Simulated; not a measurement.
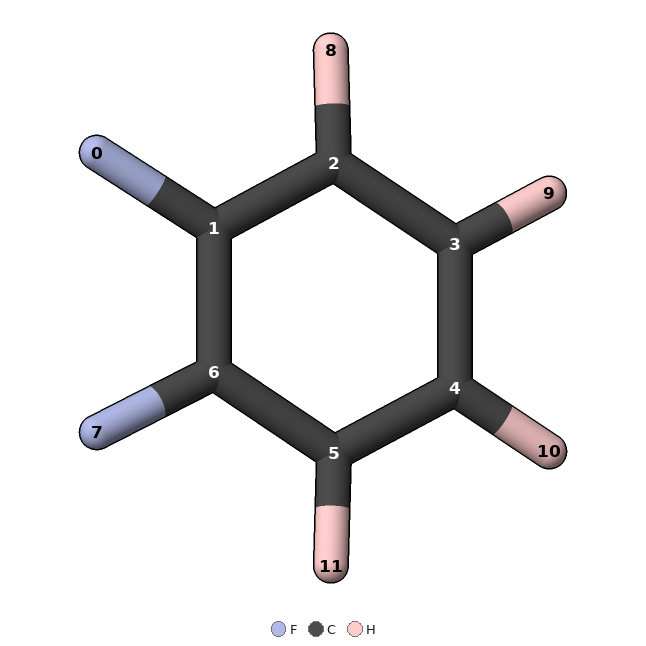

The picture shows the input geometry. Atoms are numbered from 0, in the order of the input.

The calculation was set up as follows.

```yaml
crystal:
  periodic: [false, false, false]
  atoms:
    - {symbol: F, position_ang: [0.536469, -1.279965, 2.292755]}
    - {symbol: C, position_ang: [0.287638, -0.629206, 1.157427]}
    - {symbol: C, position_ang: [0.965682, 0.533643, 0.855868]}
    - {symbol: C, position_ang: [0.689248, 1.194077, -0.332680]}
    - {symbol: C, position_ang: [-0.259482, 0.688211, -1.207492]}
    - {symbol: C, position_ang: [-0.939396, -0.481639, -0.900202]}
    - {symbol: C, position_ang: [-0.661605, -1.135064, 0.282490]}
    - {symbol: F, position_ang: [-1.301706, -2.259766, 0.598210]}
    - {symbol: H, position_ang: [1.701605, 0.904602, 1.558699]}
    - {symbol: H, position_ang: [1.219853, 2.107382, -0.571754]}
    - {symbol: H, position_ang: [-0.475536, 1.203052, -2.135438]}
    - {symbol: H, position_ang: [-1.685869, -0.900526, -1.563882]}
basis:
  gaussian: {orbitals: def2-SVP}
hamiltonian: {xc: {name: revPBE}}
md: {timestep: 0.5 fs, n_steps: 20, ensemble: nve, temperature: 700, initial_velocities: maxwell_boltzmann, seed: 648}
```

It was started with:

```sh
dft run in.yaml --threads 2 --pin off --events-out ev --progress --plain --max-ram 22528MiB --backend cpu
```

Result (its end):

```
mean field -11707.93606951 eV, -430.2587146304 hartree, gradient 1.4e-5 eV, S^2 0.000000; 1 other end points of the search recorded, 0 dependent functions left out
the calculation of the forces begins
reference -11707.93610293 eV, -430.2587158586 hartree; 29, 29 occupied and 103, 103 virtual orbitals, 1476 factors
md step    20: t =    10.00 fs  T =   477.4 K  F+E_penalty+E_count = -11707.93606951 eV  E_kin = 0.617108 eV  conserved = -11707.31896158 eV  (54 SCF iters)
Total energy: -11707.93610293 eV, -430.2587158586 hartree
Atom 0 at     0.482259    -1.304069     2.315270 Å, force     0.413517     0.004498     0.581127 eV/Å
Atom 1 at     0.318889    -0.637433     1.177649 Å, force    -0.793150     0.283741    -1.469557 eV/Å
Atom 2 at     0.994672     0.534486     0.822454 Å, force     0.230303     0.082936     0.416098 eV/Å
Atom 3 at     0.726712     1.237233    -0.363135 Å, force     0.463359     0.098287     0.095494 eV/Å
Atom 4 at    -0.267586     0.725847    -1.202842 Å, force    -0.423812    -0.587704     0.487392 eV/Å
Atom 5 at    -0.970314    -0.502882    -0.960971 Å, force     1.349509     1.092741     1.420588 eV/Å
Atom 6 at    -0.650758    -1.135927     0.263575 Å, force    -0.368298    -0.901530    -0.110600 eV/Å
Atom 7 at    -1.284976    -2.289988     0.643976 Å, force     0.192333     0.557176    -0.399906 eV/Å
Atom 8 at     1.675650     0.986087     1.518465 Å, force     0.815117     0.129329     0.785939 eV/Å
Atom 9 at     1.315299     2.191218    -0.610471 Å, force    -0.935929    -1.106618     0.332430 eV/Å
Atom 10 at    -0.600492     1.453801    -1.897261 Å, force    -0.591435     0.432444    -1.821463 eV/Å
Atom 11 at    -1.752472    -0.903974    -1.595855 Å, force    -0.351512    -0.085300    -0.317543 eV/Å
Dipole moment:     0.063982     0.362229    -0.221248 e Å
```

The run converged.

Timing: the run behind this (12 atoms in its input) took 45 s of wall time on 2 threads of AMD EPYC 7R13. The host was shared with other jobs. The program was a development build.
